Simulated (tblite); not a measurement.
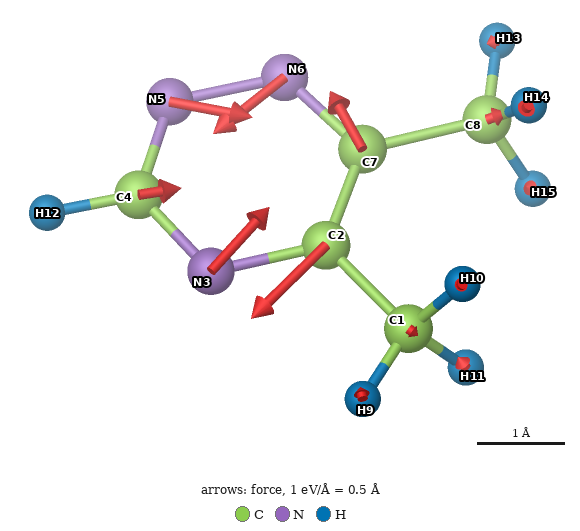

Starting geometry of C₅H₇N₃ with the computed forces as red arrows. The picture is a ball-and-stick view, seen at a tilt.

These are results of tblite 0.8.0, GFN2-xTB geometry optimisation, gas phase, not measurements. 

Question: What follows when this structure is relaxed?

Answer: It isn't relaxed: the largest force vector, on C2, is 2.59 eV/Å. The final displacements follow the starting forces only in part (cosine between the two patterns 0.64). The atom that moves furthest after the best rigid fit is H13 (0.059 Å). By element the largest moves are H 0.059 Å, N 0.042 Å, C 0.041 Å. Among the contacts that change: N5–N6 1.360 → 1.306 Å, C2–N3 1.370 → 1.322 Å, C2–C7 1.385 → 1.414 Å, N6–C7 1.344 → 1.321 Å. Bond angles that change, for instance: C1–C2–N3 115.6° → 118.3°, H13–C8–H15 106.9° → 109.5°, N3–C2–C7 121.8° → 119.2°. After 20 geometry steps the energy has fallen by 4.72 kcal/mol.

Timing: the GFN2-xTB geometry optimisation behind this (15 atoms in its input) took 0.11 s of wall time on one thread of Arm Neoverse V1, with a peak memory of 0.18 GiB. The host was shared, so the time is rough.
